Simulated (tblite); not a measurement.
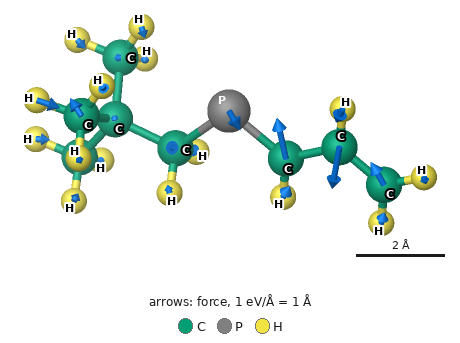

Starting geometry of C8H15P with the computed forces as blue arrows. Style: ball-and-stick. Shown at a tilt.

All numbers below come from GFN2-xTB geometry optimisation, gas phase in tblite. 

> What follows when this structure is relaxed?

It isn't relaxed: the largest force vector, on a C atom, is 1.14 eV/Å. The final displacements have little in common with the starting forces (cosine between the two patterns 0.22). The largest moves after the best rigid fit, 0.26 Å, are those of H atoms. Largest moves by element: H 0.26 Å, C 0.10 Å, P 0.09 Å. Some distances before and after: C–C 1.453 → 1.429 Å, C–P 1.709 → 1.687 Å, C–C 1.553 → 1.532 Å, C–H 1.107 → 1.088 Å. Among the angles between lasting bonds that change: C–C–C 119.3° → 123.7°, P–C–C 117.5° → 113.9°, C–C–H 119.8° → 116.4°. Over 59 geometry steps the energy falls by 13.5 kJ/mol.
